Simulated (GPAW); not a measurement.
# Transmission: one Zr atom in a B chain

The transmission of one Zr atom in a B chain, at zero bias (RPBE in GPAW, DZP basis). The grey steps count the channels that the perfect lead has open at each energy, the most that could pass. The atoms stand where they were built, without relaxation. Both spins are treated alike.

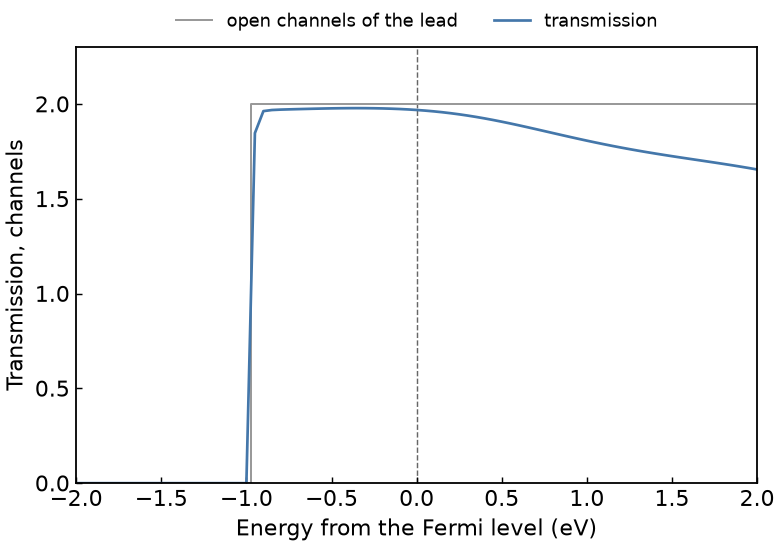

At the Fermi level the lead offers two channels for each spin, of which 1.97 get through. That makes a conductance of 1.97 G₀ (G₀ = 2e²/h). From −0.9 to 0.5 eV over 95 % of what the lead offers passes. The leads are straight, evenly spaced chains, which a free chain of such atoms needn't be.

Values given without a source come from calculations.

Measured cost: 35 s on 1 thread of AMD EPYC 9R45 (Zen 5), shared host (GPAW, transmission, RPBE, LCAO, ZrB12, 13 atoms, k-mesh 1×1×4, basis dzp, transverse mesh 1×1).
